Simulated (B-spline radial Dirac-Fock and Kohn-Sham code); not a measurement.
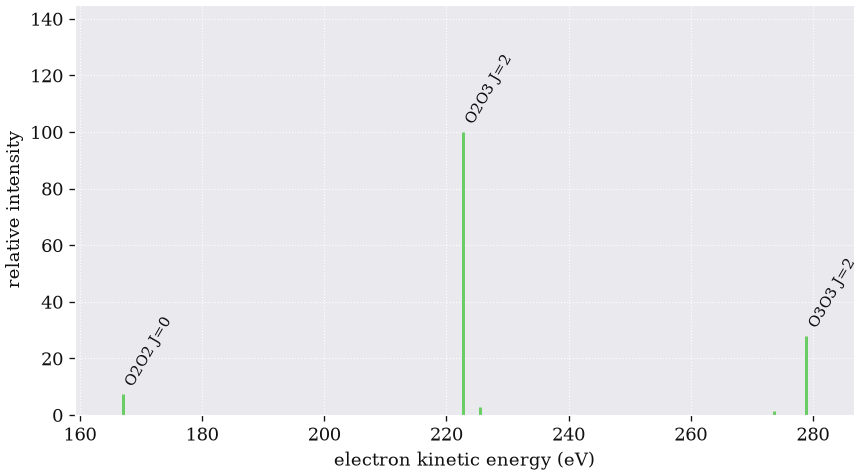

The Auger multiplet of an N5 hole with both final holes in O23, lines labelled by the leading pair of holes and J, as sticks. Kinetic energies count from the vacuum level; very weak lines are left out. Lines are named by their largest jj component, which in light atoms can differ from the customary names. The figure is for the ion U³⁺, configuration [Rn] 5f3. Method: Dirac–Fock ΔSCF energies in intermediate coupling of the two holes, Coulomb rates, valence shells as spectators (computed with a B-spline radial code).

The strongest line is N5-O2O3 J=2 at 222.7 eV (72 % of the multiplet), followed by N5-O3O3 J=2 at 278.9 eV (20 %), N5-O2O2 J=0 at 167.0 eV (5.2 %), N5-O2O3 J=1 at 225.5 eV (1.9 %). The lines shown span 167.0 eV to 278.9 eV.
